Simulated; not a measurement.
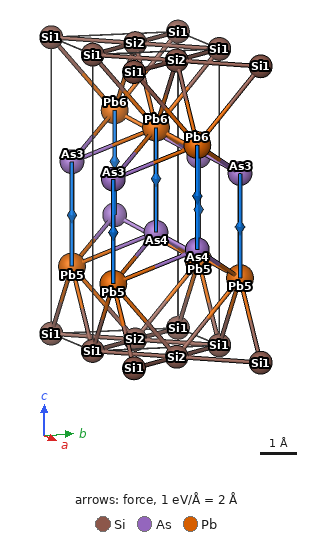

Starting geometry of a crystal of SiAsPb (a generated structure, set up in P4/nmm) with the computed forces as blue arrows. The picture is a ball-and-stick view of the cell of the calculation, repeated 2 × 1 × 1 with one cell outlined, seen slightly off an axis.

These are results of DFT, PAW plane waves, PBE, not measurements. Set-up: plane-wave cutoff 420 eV; k-point mesh 5 × 5 × 2; occupations fermi dirac; smearing width 0.1 eV; no spin polarisation; cell and atoms relaxed; at most 40 steps.

> What follows when this structure is relaxed?

It isn't relaxed: the largest force vector, on As atoms, is 0.89 eV/Å. The final displacements follow the starting forces only in part (cosine between the two patterns 0.51). Over 11 accepted moves (13 points after the start) the energy falls by 2.417 eV per cell of the calculation. Largest force component: 0.89 eV/Å at the start, 0.0056 eV/Å at the end. Pressure: 12.67 GPa at the start and −0.03 GPa at the end. The SCF was repeated twice at an unchanged geometry on a basis and grid sized afresh for the cell, which shifted the energy by 71.5 meV per cell of the calculation at most. The largest moves relative to the cell, 0.72 Å, are those of As3 and As4. As3 goes along −c. By element the largest moves are As 0.72 Å, Pb 0.20 Å. Si stays in place. The drawn cell changes as follows: a = b 3.774 → 3.608 Å (−4.4 %), c 8.475 → 10.782 Å (+27.2 %); the volume changes by +16.3 %. Some distances before and after: As3–Pb6 2.904 → 3.486 Å, As3–As4 3.246 → 2.706 Å, As3–Pb5 2.992 → 3.277 Å, Si1–Pb5 2.875 → 3.136 Å. Bond angles that change, for instance: Si1–Pb5–Si1 82.0° → 70.2°, Si1–Pb5–As3 139.0° → 144.9°. The space group stays P4/nmm (No. 129).

Limits of the set-up: the k-point mesh may be coarse for a cell with partly filled bands.

Run time: the run behind this (6 atoms in its input) needed 85 s of wall time on one thread (processor not recorded). Command: `dft run input.yaml --threads 1 --pin off --max-ram 2560MiB --backend cpu --events-out ev --progress --plain --runs-dir out`. The program was a development build.
